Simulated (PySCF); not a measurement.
```xyz
8
charge 0, multiplicity 1
F    -1.4306    1.0746   -0.0361
C    -0.6847   -0.0055   -0.3148
F    -1.3516   -1.0764    0.1127
F    -0.5770   -0.0897   -1.6401
C     0.6553    0.1500    0.3630
Br    1.8131   -1.3510    0.0476
H     1.1430    1.0415   -0.0238
H     0.4991    0.2392    1.4351
```

Work out the structure from the coordinates.

It has 8 atoms: 2 carbon, 2 hydrogen, 1 bromine and 3 fluorine (C2H2BrF3). Its SMILES string is `FC(F)(F)CBr`. It has no ring. Among its groups: C–F bond, C–Br bond. This geometry has Cs symmetry. Coordination: 2 C tetrahedral.

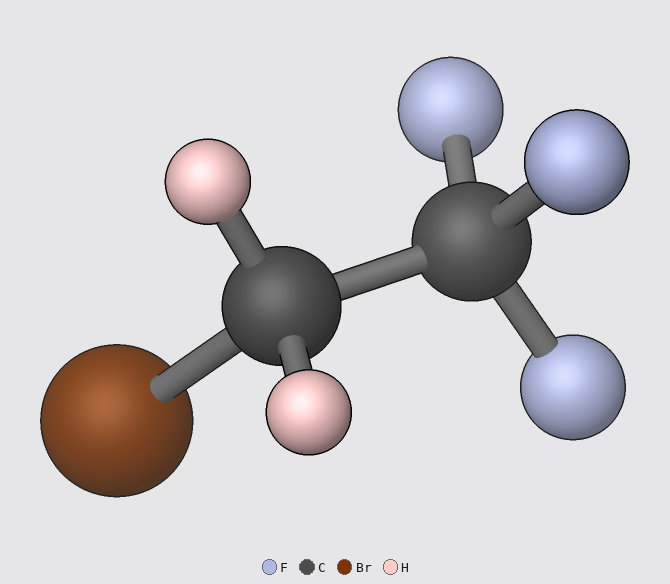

Figure made from data computed with PySCF.

Time and hardware: the WP04/pcSseg-2 NMR shielding run behind this (8 atoms in its input) needed 58 s of wall time on one thread of Arm Neoverse N1, with a peak memory of 1.1 GiB. The host was shared, so the time is rough.
